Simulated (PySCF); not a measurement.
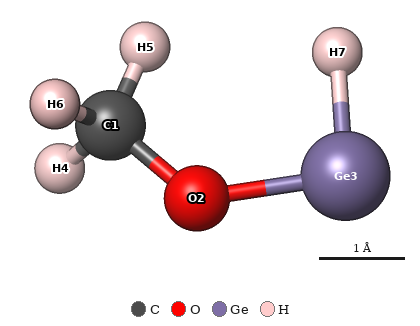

**Figure 1.** The structure as given in the input (ball-and-stick view, seen at a tilt; atoms are numbered from 1 in the order of the input). Sticks mark near contacts. Bond lengths as drawn: C–H 1.09 to 1.10 Å, C–O 1.41 Å, Ge–H 1.62 Å and Ge–O 1.77 Å.

Run report: CH4GeO, single-point calculation

The run: single-point calculation of CH4GeO, SMILES C[O][GeH]. Method and program: MP2/6-311G*, RHF, sfX2C (PySCF 2.14.0).

The geometry comes from this level: PBE0-D4/def2-TZVP.

## Log
```
converged SCF energy = -2209.85462221429
E(RMP2) = -2210.427225709  E_corr = -0.572603494706762
E(SCS-RMP2) = -2210.40490526945  E_corr = -0.550283055160453
E = -2210.4272257090 Eh
```

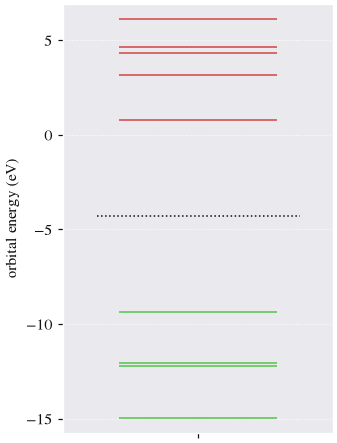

**Figure 2.** Orbital energies near the frontier (SCF reference); the dotted line parts filled from empty levels, and levels within 0.02 eV of each other stand side by side. Highest filled −9.39 eV, lowest empty 0.77 eV, 10.16 eV apart.

This output came from the following input.

## Input file (input.py)
```python
from pyscf import gto, scf, mp

molecule = gto.M(
    atom='''
C       -0.420700       0.662700      -0.094800
O       -0.623500      -0.712400      -0.309800
Ge       0.521900      -2.037000      -0.026500
H       -0.553400       1.202400      -1.037400
H        0.582400       0.869000       0.296300
H       -1.163900       1.033500       0.617600
H        1.718500      -1.086300       0.509000
''',
    symmetry=True,
    cart=True,
    basis='6-311g*',
    verbose=3,
    max_memory=1860,
)

myscf = scf.RHF(molecule)
myscf = myscf.x2c()
myscf.kernel()

pt = mp.MP2(myscf, frozen=11).run()
e_final = pt.e_tot
print('E = %.10f Eh' % e_final)
```

Launch command:
```bash
OMP_NUM_THREADS=1 python input.py
```

## Key numbers

```tsv
quantity	value
outcome	converged
total energy	−2210.427226 hartree
SCF energy	−2209.854622 hartree
correlation energy	−0.572603 hartree
basis functions	97
HOMO of the SCF reference	−9.39 eV
LUMO of the SCF reference	0.77 eV
hardware	1 thread of Arm Neoverse V1, 24 GiB of memory available, shared host
wall time	2.8 s
peak memory	0.24 GiB
```
